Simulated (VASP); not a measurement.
**2H-MoSSe monolayer: relaxation and electronic structure**

Aim: model 2H-MoSSe monolayer by a slab and find how far its highest filled level lies below the vacuum.

Program: VASP 6.6.1. Level of theory: PBE with D3(BJ), no spin polarisation; plane waves and PAW (Se, Mo, S). Results are calculated unless marked as measured.

## 1. Starting point

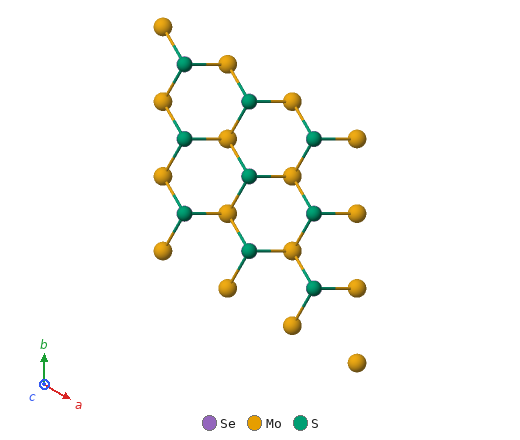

The starting structure, seen from above (selenium purple, molybdenum orange, sulfur teal). 3×3×1 cells are drawn. Bonds to atoms that aren't drawn are left out. Some periodic images of atoms are drawn too.

The cell holds 3 atoms: 1 Se, 1 Mo and 1 S. Cell: a = 3.250 Å, b = 3.250 Å, c = 21.393 Å, α = 90.0°, β = 90.0°, γ = 120.0°. Vacuum lies along c.

As a file:

```xyz
3
Lattice="3.2500 0.0000 0.0000 -1.6250 2.8146 0.0000 0.0000 0.0000 21.3931" Properties=species:S:1:pos:R:3
Se    0.0000    1.8764    9.0000
Mo    0.0000    0.0000   10.8084
S     0.0000    1.8764   12.3931
```

## 2. Relaxing the slab

The sheet's cell relaxes in its plane with the atoms, while the vacuum is kept.

The input, INCAR:

```
SYSTEM = MoSeS
PREC = Normal
ENCUT = 400
EDIFF = 1E-05
NELM = 120
ISMEAR = -1
SIGMA = 0.05
LREAL = .FALSE.
ALGO = Fast
GGA = PE
IVDW = 12
NBANDS = 15
LORBIT = 11
LWAVE = .FALSE.
LCHARG = .FALSE.
KPAR = 2
IBRION = 2
NSW = 40
ISIF = 3
EDIFFG = -0.02
POTIM = 0.4
IDIPOL = 3
LDIPOL = .TRUE.
DIPOL = 0.5 0.5 0.502
LATTICE_CONSTRAINTS = .TRUE. .TRUE. .FALSE.
```

The input, POSCAR:

```
MoSeS
1.0
    3.2500000000      0.0000000000      0.0000000000
   -1.6250000000      2.8145825623      0.0000000000
    0.0000000000      0.0000000000     21.3930713782
Se Mo S
1 1 1
Direct
    0.3333333333      0.6666666667      0.4206969556
    0.0000000000      0.0000000000      0.5052301876
    0.3333333333      0.6666666667      0.5793030444
```

The input, KPOINTS:

```
Automatic mesh
0
Gamma
12 12 1
0 0 0
```

The projector-augmented-wave data sets are Se, Mo and S (PBE family, release 64).

Started as:

```
$ mpirun -np 2 vasp_std
```

Log:

```text
[banner, memory and clock lines left out]
running    2 mpi-ranks, on    1 nodes
 distrk:  each k-point on    1 cores,    2 groups
 distr:  one band on    1 cores,    1 groups

 POSCAR found type information on POSCAR SeMoS
 POSCAR found :  3 types and       3 ions
 LDA part: xc-table for (Slater+PW92), standard interpolation
 POSCAR, INCAR and KPOINTS ok, starting setup
 FFT: planning ... GRIDC
 FFT: planning ... GRID_SOFT
 FFT: planning ... GRID
 WAVECAR not read
 entering main loop
       N       E                     dE             d eps       ncg     rms          rms(c)
DAV:   1     0.111976042781E+03    0.11198E+03   -0.53455E+03   570   0.719E+02
DAV:   2    -0.103659661444E+02   -0.12234E+03   -0.11487E+03   902   0.157E+02
DAV:   3    -0.219919478897E+02   -0.11626E+02   -0.11490E+02   766   0.595E+01
DAV:   4    -0.221992745263E+02   -0.20733E+00   -0.20685E+00   703   0.971E+00
DAV:   5    -0.222045971230E+02   -0.53226E-02   -0.53210E-02   789   0.146E+00    0.189E+01
RMM:   6    -0.212591925415E+02    0.94540E+00   -0.42386E+00   570   0.109E+01    0.641E+00
RMM:   7    -0.210046325994E+02    0.25456E+00   -0.12109E+00   570   0.644E+00    0.618E+00
RMM:   8    -0.207614035107E+02    0.24323E+00   -0.63172E-01   570   0.473E+00    0.104E+00
RMM:   9    -0.207506644716E+02    0.10739E-01   -0.86768E-02   573   0.200E+00    0.427E-01
RMM:  10    -0.207468373207E+02    0.38272E-02   -0.11966E-02   574   0.715E-01    0.171E-01
RMM:  11    -0.207459774804E+02    0.85984E-03   -0.33476E-03   572   0.367E-01    0.106E-01
RMM:  12    -0.207459995818E+02   -0.22101E-04   -0.78991E-04   586   0.173E-01    0.571E-02
RMM:  13    -0.207461008954E+02   -0.10131E-03   -0.51332E-04   570   0.116E-01    0.574E-02
RMM:  14    -0.207461434685E+02   -0.42573E-04   -0.95292E-05   553   0.582E-02    0.175E-02
RMM:  15    -0.207464269926E+02   -0.28352E-03   -0.11882E-04   532   0.529E-02    0.177E-02
RMM:  16    -0.207465255905E+02   -0.98598E-04   -0.35650E-05   485   0.308E-02    0.130E-02
RMM:  17    -0.207465974919E+02   -0.71901E-04   -0.12572E-05   413   0.183E-02    0.347E-03
RMM:  18    -0.207466306676E+02   -0.33176E-04   -0.31292E-06   381   0.907E-03    0.330E-03
RMM:  19    -0.207466513798E+02   -0.20712E-04   -0.18723E-06   342   0.662E-03    0.141E-03
RMM:  20    -0.207466546230E+02   -0.32432E-05   -0.45913E-07   223   0.418E-03
   1 F= -.21710746E+02 E0= -.21710746E+02  d E =-.217107E+02
 curvature:   0.00 expect dE= 0.000E+00 dE for cont linesearch  0.000E+00
 trial: gam= 0.00000 g(F)=  0.149E+00 g(S)=  0.151E+00 ort = 0.000E+00 (trialstep = 0.100E+01)
 search vector abs. value=  0.300E+00
 bond charge predicted
       N       E                     dE             d eps       ncg     rms          rms(c)
DAV:   1    -0.209245220462E+02   -0.17787E+00   -0.14231E+01   598   0.230E+01    0.529E+00
RMM:   2    -0.208175209147E+02    0.10700E+00   -0.50575E-01   570   0.521E+00    0.362E+00
RMM:   3    -0.207945691509E+02    0.22952E-01   -0.23884E-01   570   0.324E+00    0.116E+00
RMM:   4    -0.207679027279E+02    0.26666E-01   -0.69221E-02   570   0.176E+00    0.533E-01
RMM:   5    -0.207680051168E+02   -0.10239E-03   -0.79486E-03   572   0.578E-01    0.479E-01
RMM:   6    -0.207678716842E+02    0.13343E-03   -0.14500E-03   570   0.265E-01    0.333E-01
RMM:   7    -0.207675015335E+02    0.37015E-03   -0.86305E-04   570   0.196E-01    0.120E-01
RMM:   8    -0.207674552541E+02    0.46279E-04   -0.40138E-04   570   0.116E-01    0.740E-02
RMM:   9    -0.207674618942E+02   -0.66401E-05   -0.65763E-05   549   0.507E-02
   2 F= -.21808792E+02 E0= -.21808792E+02  d E =-.980461E-01
[...]
3 F= -.21825852E+02 E0= -.21825852E+02  d E =-.115106E+00
[...]
4 F= -.21841417E+02 E0= -.21841417E+02  d E =-.155653E-01
[...]
5 F= -.21846287E+02 E0= -.21846287E+02  d E =-.204350E-01
[...]
6 F= -.21846383E+02 E0= -.21846383E+02  d E =-.205316E-01
[...]
7 F= -.21846943E+02 E0= -.21846943E+02  d E =-.560277E-03
[...]
8 F= -.21847624E+02 E0= -.21847624E+02  d E =-.124089E-02
 curvature:  -0.37 expect dE=-0.481E-04 dE for cont linesearch -0.641E-06
 ZBRENT: interpolating
 opt :   0.6385  next Energy=   -21.847625 (dE=-0.124E-02)
 bond charge predicted
       N       E                     dE             d eps       ncg     rms          rms(c)
DAV:   1    -0.208455876161E+02    0.52512E-04   -0.88298E-05   815   0.573E-02    0.101E-02
RMM:   2    -0.208455885170E+02   -0.90097E-06   -0.45574E-06   314   0.138E-02
   9 F= -.21847623E+02 E0= -.21847623E+02  d E =-.123981E-02
 curvature:  -0.36 expect dE=-0.143E-04 dE for cont linesearch -0.123E-06
 trial: gam= 0.00614 g(F)=  0.182E-04 g(S)=  0.219E-04 ort = 0.385E-04 (trialstep = 0.103E+01)
 search vector abs. value=  0.408E-04
 reached required accuracy - stopping structural energy minimisation
```

The job ended after 32 s (2 MPI ranks of AMD EPYC 9R14 (Zen 4), shared host; peak memory 0.37 GiB; 62 s of CPU time).

The logs omit lines about the potential files and the build; timing stands in the text.

From OUTCAR (step 2):

```text
ion  position               nearest neighbor table
   1  0.333  0.667  0.421-   2 2.61   2 2.61   2 2.61
   2  0.000  0.000  0.505-   3 2.46   3 2.46   3 2.46   1 2.61   1 2.61   1 2.61
   3  0.333  0.667  0.579-   2 2.46   2 2.46   2 2.46

  LATTYP: Found a hexagonal cell.
 ALAT       =     3.2500000000
 C/A-ratio  =     6.5824835010

 Subroutine GETGRP returns: Found  6 space group operations
 (whereof  6 operations were pure point group operations)

The static configuration has the point symmetry C_3v.

 Found     19 irreducible k-points:

   k-points           NKPTS =     19   k-points in BZ     NKDIM =     19   number of bands    NBANDS=     15

   dimension x,y,z NGX =    16 NGY =   16 NGZ =  108
   dimension x,y,z NGXF=    32 NGYF=   32 NGZF=  216

   ENCUT  =  400.0 eV  29.40 Ry    5.42 a.u.   5.30  5.30 34.89*2*pi/ulx,y,z

   NELECT =      18.0000    total number of electrons

 k-points in reciprocal lattice and weights: Automatic mesh
   0.00000000  0.00000000  0.00000000       0.007
   0.08333333 -0.00000000  0.00000000       0.042
   0.16666667 -0.00000000  0.00000000       0.042
   0.25000000 -0.00000000  0.00000000       0.042
   0.33333333 -0.00000000  0.00000000       0.042
   0.41666667 -0.00000000  0.00000000       0.042
   0.50000000 -0.00000000  0.00000000       0.021
   0.08333333  0.08333333  0.00000000       0.042
   0.16666667  0.08333333  0.00000000       0.083
[...]
0.33333333  0.25000000  0.00000000       0.083
   0.33333333  0.33333333  0.00000000       0.014

 Edisp (eV)   -1.00199

 dipolmoment           0.000000      0.000000      0.037270 electrons x Angstroem

 average (electrostatic) potential at core
       1 -60.6331       2 -45.8564       3 -93.7528

 E-fermi :  -1.6906

 k-point     1 :       0.0000    0.0000    0.0000
  band No.  band energies     occupation
    ...
      5      -4.9194      2.00000
      6      -4.4957      2.00000
      7      -3.6424      2.00000
      8      -3.6424      2.00000
      9      -2.6195      2.00000
     10       0.3970      0.00000
     11       0.3970      0.00000
     12       0.7254      0.00000
     13       0.7254      0.00000
     14       2.2355      0.00000
    ...

 k-point     2 :       0.0833   -0.0000    0.0000
  band No.  band energies     occupation
    ...
      5      -4.8377      2.00000
      6      -4.6805      2.00000
      7      -3.7810      2.00000
      8      -3.5836      2.00000
      9      -2.6432      2.00000
     10       0.2077      0.00000
     11       0.3104      0.00000
     12       0.4645      0.00000
     13       0.6756      0.00000
     14       2.4129      0.00000
    ...

 k-point     3 :       0.1667   -0.0000    0.0000
  band No.  band energies     occupation
    ...
      5      -5.1942      2.00000
      6      -4.6943      2.00000
      7      -4.0143      2.00000
      8      -3.6525      2.00000
      9      -2.8222      2.00000
     10      -0.3673      0.00000
     11       0.1102      0.00000
     12       0.2102      0.00000
     13       0.9564      0.00000
     14       2.8269      0.00000
    ...

 Edisp (eV)   -1.00203

  Total      -0.02919    -0.02919    -0.07458     0.00000     0.00000     0.00000
  in kB      -0.24416    -0.24416    -0.62387     0.00000     0.00000     0.00000
  external pressure =       -0.37 kB  Pullay stress =        0.00 kB

  energy-cutoff  :      400.00
  volume of cell :      191.54
      direct lattice vectors                 reciprocal lattice vectors
     3.215353067  0.000000000  0.000000000     0.311007836  0.179560458  0.000000000
    -1.607676534  2.784577438  0.000000000    -0.000000000  0.359120916  0.000000000
     0.000000000  0.000000000 21.393071378     0.000000000  0.000000000  0.046744106

 POSITION                                       TOTAL-FORCE (eV/Angst)
 -----------------------------------------------------------------------------------
     -0.00000      1.85638      9.08130         0.000000      0.000000      0.013499
      0.00000      0.00000     10.79235         0.000000      0.000000      0.003202
     -0.00000      1.85638     12.32784        -0.000000      0.000000     -0.016701
 -----------------------------------------------------------------------------------
    total drift:                                0.000000     -0.000005     -0.002741

  FREE ENERGIE OF THE ION-ELECTRON SYSTEM (eV)
  ---------------------------------------------------
  free  energy   TOTEN  =       -21.8476229694 eV

  energy  without entropy=      -21.8476229627  energy(sigma->0) =      -21.84762297

 reached required accuracy - stopping structural energy minimisation

 vacuum level on the upper side and lower side of the slab         3.272         2.519

 total charge
# of ion       s       p       d       tot
------------------------------------------
    1        1.481   2.332   0.063   3.877
    2        0.406   0.570   4.396   5.372
    3        1.362   2.331   0.000   3.694
--------------------------------------------------
tot          3.249   5.233   4.460  12.942

[... 3 further parts left out ...]
```

This run has no spin polarisation, although Mo can carry a moment. The gap is read on the k-mesh alone, so it is an upper bound where the band edges lie off the mesh. LASPH is off, so gradient terms of the non-spherical density inside the spheres are left out; for open d or f shells this can shift gaps and moments. The data set Mo keeps the semicore shell frozen, which is cheaper and a little less accurate. The run keeps the 6 symmetry operations of its start, so it cannot find a distortion of lower symmetry.

Relaxation path:

```
step  energy less that of the first step (eV)  largest force (eV/Å)  pressure (GPa)  volume (Å³)
   1                                   0.0000                1.5563           -2.58       195.69
   2                                  -0.0980                0.0746            1.20       183.68
   3                                  -0.1151                0.4239            0.00       186.85
   4                                  -0.1307                0.2346           -0.01       189.01
   5                                  -0.1355                0.2256            0.00       190.82
   6                                  -0.1356                0.2469            0.02       191.07
   7                                  -0.1362                0.1836           -0.05       191.90
   8                                  -0.1369                0.0205           -0.06       191.55
   9                                  -0.1369                0.0167           -0.04       191.54
```

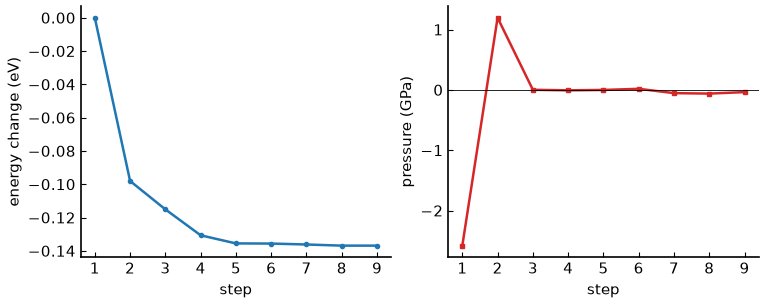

Energy and pressure along the relaxation.

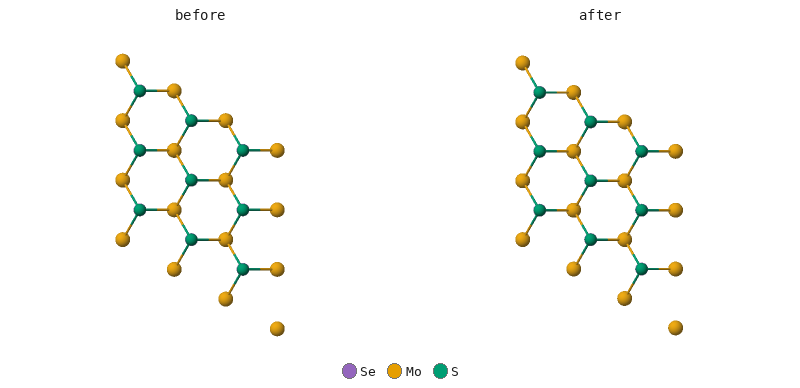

The structure before and after the relaxation, drawn at the same scale. Bonds to atoms that aren't drawn are left out.

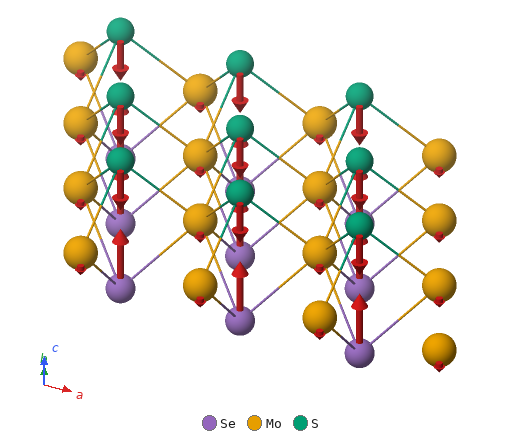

Displacements in the relaxation, exaggerated, measured against the changing cell; the longest in the cell stands for 0.08 Å. Bonds to atoms that aren't drawn are left out. 3×3×1 cells are drawn. Some periodic images of atoms are drawn too.

```
cell as run  before  after  change
      a (Å)   3.250  3.215  -1.1 %
      b (Å)   3.250  3.215  -1.1 %
```

The atoms that moved most (Å, along periodic axes as changes of fractional coordinates times the final cell, across vacuum about the mean position):

```
atom     dx     dy      dz  length
 Se1  0.000  0.000   0.081   0.081
  S3  0.000  0.000  -0.065   0.065
 Mo2  0.000  0.000  -0.016   0.016
```

Final coordinates:

```cif
data_structure
_symmetry_space_group_name_H-M 'P 1'
_symmetry_Int_Tables_number 1
_cell_length_a 3.2154
_cell_length_b 3.2154
_cell_length_c 21.3931
_cell_angle_alpha 90.000
_cell_angle_beta 90.000
_cell_angle_gamma 120.000
_cell_volume 191.54
loop_
_atom_site_label
_atom_site_type_symbol
_atom_site_fract_x
_atom_site_fract_y
_atom_site_fract_z
_atom_site_occupancy
Se1 Se 0.33333 0.66667 0.42450 1
Mo2 Mo 0.00000 0.00000 0.50448 1
S3 S 0.33333 0.66667 0.57625 1
```

Numbers from this step:

```
electronic cycles              : 67
electrons                      : 18
free energy (TOTEN)            : -21.85 eV
Fermi energy                   : -1.691 eV
metallic                       : no
dipole moment                  : 0, 0, 0.03727 e·Å
gap on the k-mesh              : 1.673 eV
least direct gap on the k-mesh : 1.673 eV
```

The run ended after 9 ionic steps, 0.137 eV below its first step, once forces and stress met EDIFFG = -0.02.

VASP counts the dipole in electrons times Å, so a positive number points the physical dipole along −c.

(Continued in part 2 of 3.)

[Lines on the potential files, build, host, timing and source positions are cut from VASP's logs without a mark.]

[Logs are printed without paths, hosts, clocks, repeated set-up lines and the standing remarks that a program may print on its own settings, such as how far it seeks lower states.]

[Hosts, paths, dates, database ids (printed as entryN), source tags and the programs' standing remarks are cut or masked in the printed files.]

[Runs that stopped without an error message from VASP are left out.]

[In band tables of VASP the shares of atoms and orbitals are scaled to a sum of 1 inside the atoms' spheres.]
